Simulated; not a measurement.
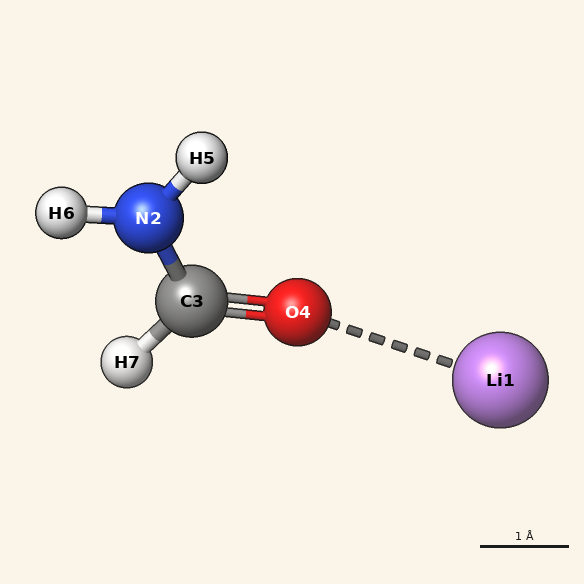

Two molecules or ions; the broken line marks their closest contact (measured against van der Waals radii). State: charge +1, singlet. Geometry: a pair of rigid molecules at a changed separation. Program: an electronic-structure code.

### Which two species are they?

Li and CH3NO (`NC=O.[Li+]`).

### How long is the contact?

Li1···O4 is 2.59 Å.

Give the counterpoise-corrected interaction energy (kJ/mol, monomers kept as in the pair) with RHF-CCSD(T) (frozen core)/def2-TZVPPD; ωB97M-V/def2-TZVPPD.

```csv
level,interaction energy (kJ/mol)
RHF-CCSD(T) (frozen core)/def2-TZVPPD,−133.2
ωB97M-V/def2-TZVPPD,−137.4
```

Time and hardware: 6 timed runs behind this needed 3.6 to 37 s of wall time each (median 8 s), on 2 threads of Arm Neoverse V1. The hosts were shared, so the times are rough. The program was a development build.
